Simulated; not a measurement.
**AlClFH$_{2}$Si (doublet): density, localisation and related maps**

```json
{"atom": "Al", "x (Å)": "0.7364", "y (Å)": "0.0400", "z (Å)": "-0.5485"}
{"atom": "Cl", "x (Å)": "1.1934", "y (Å)": "-1.9627", "z (Å)": "-0.9600"}
{"atom": "F", "x (Å)": "-0.3480", "y (Å)": "0.8027", "z (Å)": "-1.5519"}
{"atom": "Si", "x (Å)": "1.7944", "y (Å)": "1.2300", "z (Å)": "1.1977"}
{"atom": "H", "x (Å)": "1.3294", "y (Å)": "2.5745", "z (Å)": "1.6390"}
{"atom": "H", "x (Å)": "2.6009", "y (Å)": "0.5266", "z (Å)": "2.2338"}
```

Geometry: r2SCAN-D4/def2-SVP.

Method: isolated molecule in a Gaussian basis; Kohn-Sham density functional theory, functional PBE0.

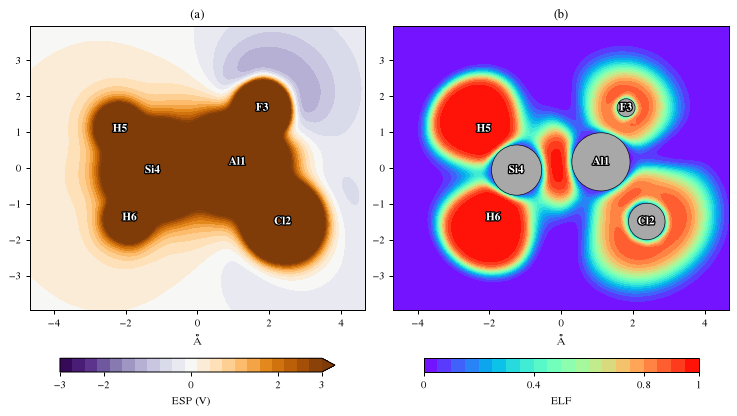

Figure 1. (a) electrostatic potential; (b) ELF on the plane of atoms Cl2, Al1 and F3. Grey discs cover the atomic cores in the ELF map.

**What does the map show?**

- Atoms in the plane: Al, Cl, F, Si and H.
- Al–F (1.66 Å): the ELF peaks at about 0.85 in the valence shell of F, 0.6 Å from its nucleus, and is about 0.35 at the midpoint.
- Al–Cl (2.09 Å): the ELF peaks at about 0.85 in the valence shell of Cl, 0.8 Å from its nucleus, and is about 0.80 at the midpoint.
- Al–Si (2.36 Å): the ELF peaks at about 1 between the atoms; a shared electron pair.
- Si–H (1.49 Å): the ELF climbs to about 1 towards the hydrogen, as it does in any bond to H.
- The ELF also peaks beside Cl2 and F3, away from the bonds: non-bonding electrons, paired or unpaired.
- In this plane, outside the dense part of the molecule, the potential is most negative (−1.3 V) near F3.

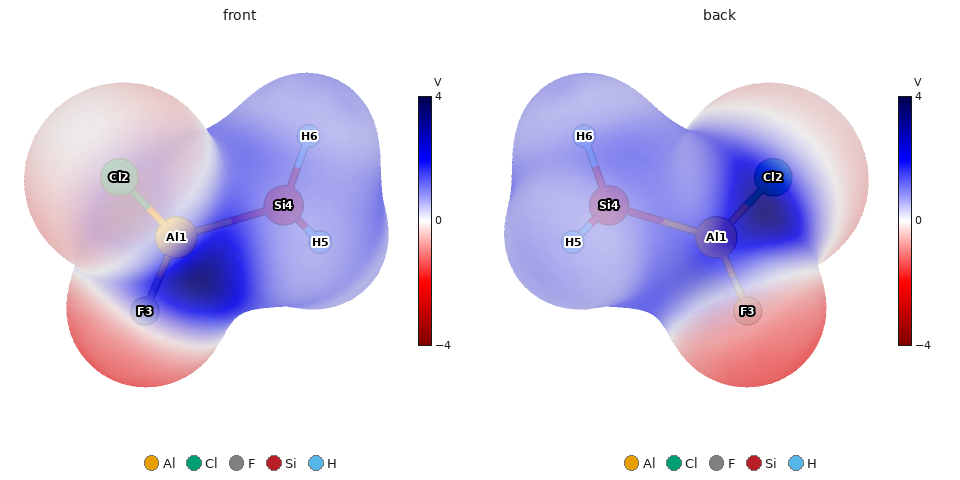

Figure 2. The molecular electrostatic potential painted on the density surface at 0.002 e/bohr³, seen from the front and from behind; red is negative and blue positive.

**Where is the surface potential most negative and most positive?**

The most negative region (about −1.2 V) lies over F3, the most positive (about +3.4 V) over Al1.

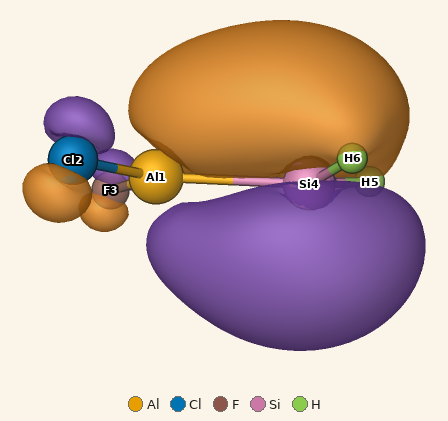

Figure 3. One frontier orbital at ±0.06 Å⁻³ᐟ² (orange and purple are the two phases), seen from one side.

**Which orbital is it: HOMO (α) or LUMO (α)?**

The HOMO (α), at −6.55 eV. Its weight (Hirshfeld) is mainly on Si4 (about 75 %) and Al1 (about 15 %).

Cost: the run behind this (6 atoms in its input) needed 10 s of wall time on one thread of Intel Xeon 6975P-C (Granite Rapids). Command: `dft run input.yaml --threads 1 --pin off --max-ram 2610MiB --events-out events.jsonl --progress --plain --runs-dir runs`. The host was shared with other jobs. The program was a development build.
